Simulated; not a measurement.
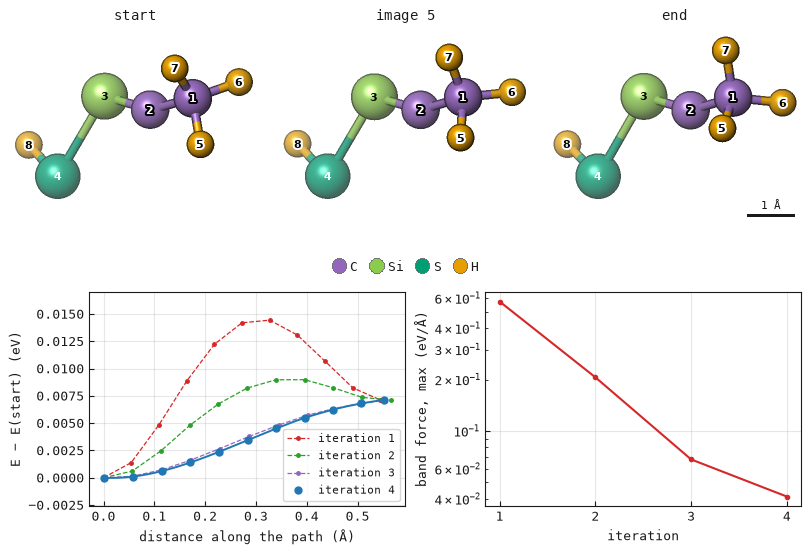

A nudged-elastic-band calculation for C$_{2}$H$_{4}$SSi. Images are numbered from 0 (start) to 10 (end). The plot follows the band through its iterations. A ball-and-stick model, seen from a free direction.

These are results of an electronic-structure code, RKS r2SCAN/def2-SVP, not measurements.

Input file:
```yaml
crystal:
  periodic: [false, false, false]
  atoms:
    - { symbol: C, position_ang: [0.036537, 1.633555, -0.358417] }
    - { symbol: C, position_ang: [0.023175, 0.238442, 0.016474] }
    - { symbol: Si, position_ang: [0.116654, -1.141472, 0.973837] }
    - { symbol: S, position_ang: [-0.205369, -2.99217, -0.071856] }
    - { symbol: H, position_ang: [-0.196534, 1.640731, -1.445186] }
    - { symbol: H, position_ang: [-0.749817, 2.248994, 0.116753] }
    - { symbol: H, position_ang: [1.018124, 2.133491, -0.260155] }
    - { symbol: H, position_ang: [-0.04276, -3.761572, 1.028549] }
basis:
  gaussian: { orbitals: def2-SVP }
hamiltonian:
  xc: r2scan
neb:
  order_check: false
  images: 9
  f_tol: 0.05
  max_iterations: 60
  initial_path: idpp
  final_atoms:
    - { symbol: C, position_ang: [-0.00927923, 1.6296336, -0.37867256] }
    - { symbol: C, position_ang: [-0.00490845, 0.2282759, -0.01977644] }
    - { symbol: Si, position_ang: [0.37734049, -1.16676389, 0.83652104] }
    - { symbol: S, position_ang: [-0.49999865, -2.97643726, 0.07901748] }
    - { symbol: H, position_ang: [-0.03728057, 1.72173037, -1.48315664] }
    - { symbol: H, position_ang: [-0.84190229, 2.22127721, 0.04415194] }
    - { symbol: H, position_ang: [0.94562273, 2.11152647, -0.0917953] }
    - { symbol: H, position_ang: [0.07041596, -3.76924341, 1.01370947] }
```

Launched with:
```bash
dft run input.yaml --threads 2 --pin off --max-ram 3072MiB --backend cpu --events-out ev --progress --plain --runs-dir out
```

> Did the band converge, and can the barrier be trusted?

The run is converged, with reservations. The band converged in 4 iterations. The largest component of the band force went from 0.57 to 0.041 eV/Å. The first iteration put the highest image at 0.014 eV. No barrier shows: the energy is highest at the end, and the end lies 0.007 eV above the start.

The run took about 6 core-minutes on a shared host.
